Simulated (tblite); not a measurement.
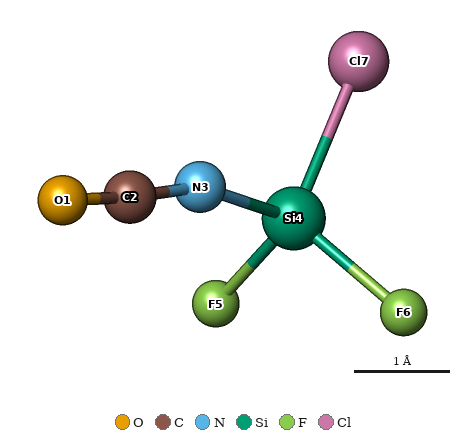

**Figure 1.** The structure (ball-and-stick view, seen at a tilt; atoms are numbered from 1 in the order of the input).

## CClF$_{2}$NOSi: dissociation calculation

System: CClF$_{2}$NOSi, SMILES O=C=N[Si](F)(F)Cl.
Method: GFN2-xTB, R-SCC, GBSA solvent cs2 (tblite 0.8.0).

The geometry comes from this level: GFN2-xTB.

## Input file (run.py)
```python
# GFN2-xTB bond snapping energies
import json
import numpy as np
from tblite.interface import Calculator
from tblite.interface import symbols_to_numbers

geometry = """
O     -1.921480     1.815320     1.476790
C     -1.140120     1.142220     0.973210
N     -0.282840     0.460830     0.504600
Si     0.593670    -0.590860    -0.499310
F      0.468710    -0.081760    -2.000890
F     -0.169800    -1.985060    -0.554620
Cl     2.451850    -0.760690     0.100210
"""
lines = [l.split() for l in geometry.strip().splitlines()]
symbols = [l[0] for l in lines]
numbers = np.array(symbols_to_numbers(symbols))
positions = np.array([l[1:4] for l in lines], float) / 0.5291772

def run(atoms, charge, uhf):
    xtb = Calculator("GFN2-xTB", numbers[atoms], positions[atoms], charge=charge, uhf=uhf)
    xtb.set("verbosity", 0)
    xtb.add("gbsa-solvation", "cs2")
    return xtb.singlepoint()

wfn = run(list(range(len(numbers))), 0, 0)
a, b = [2, 3, 4, 5, 6], [0, 1]  # atoms on either side of the bond
channels = [[0, 0, 0, 0], [1, 1, -1, 1], [-1, 1, 1, 1]]  # charge and unpaired electrons of a, then of b
print(f"whole molecule: E = {wfn.get('energy'):.8f} Eh")
print("fragment a:", " ".join(symbols[i] for i in a), "  fragment b:", " ".join(symbols[i] for i in b))
de = []
for qa, na, qb, nb in channels:
    ea, eb = run(a, qa, na).get("energy"), run(b, qb, nb).get("energy")
    de.append(float(ea + eb - wfn.get("energy")))
    print(f"a({qa:+d}, {na}) + b({qb:+d}, {nb}): E(a) = {ea:.6f}, E(b) = {eb:.6f} Eh, snapping energy {de[-1] * 2625.4996:.3f} kJ/mol")
out = {k: np.asarray(wfn.get(k)).tolist() for k in ("energy", "gradient", "charges", "dipole", "orbital-energies", "orbital-occupations")}
out.update(symbols=symbols, positions=(positions * 0.529177210903).tolist(), snap=de)
json.dump(out, open("results.json", "w"))
```

Launched with:
```bash
python run.py
```

## What the program printed
```
whole molecule: E = -25.08582927 Eh
fragment a: N Si F F Cl   fragment b: O C
a(+0, 0) + b(+0, 0): E(a) = -18.649160, E(b) = -6.122608 Eh, snapping energy 824.567 kJ/mol
a(+1, 1) + b(-1, 1): E(a) = -18.109418, E(b) = -6.262683 Eh, snapping energy 1873.895 kJ/mol
a(-1, 1) + b(+1, 1): E(a) = -19.019455, E(b) = -5.511329 Eh, snapping energy 1457.272 kJ/mol
```

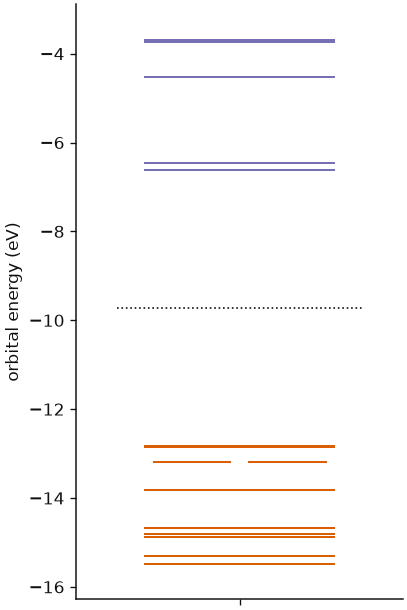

**Figure 2.** Orbital energies near the frontier; the dotted line parts filled from empty levels, and levels within 0.02 eV of each other stand side by side. Highest filled −12.82 eV, lowest empty −6.62 eV, 6.20 eV apart.

## Key numbers

- outcome: converged
- total energy: −25.085829 hartree
- basis functions: 38
- largest force: 0.153 eV/Å
- HOMO: −12.82 eV
- LUMO: −6.62 eV
- dipole moment: 1.14 D
- hardware: 1 thread of Intel Xeon @ 2.50GHz (Skylake/Cascade Lake), 189 GiB of memory available, shared host
- wall time: 0.74 s
- peak memory: 0.069 GiB
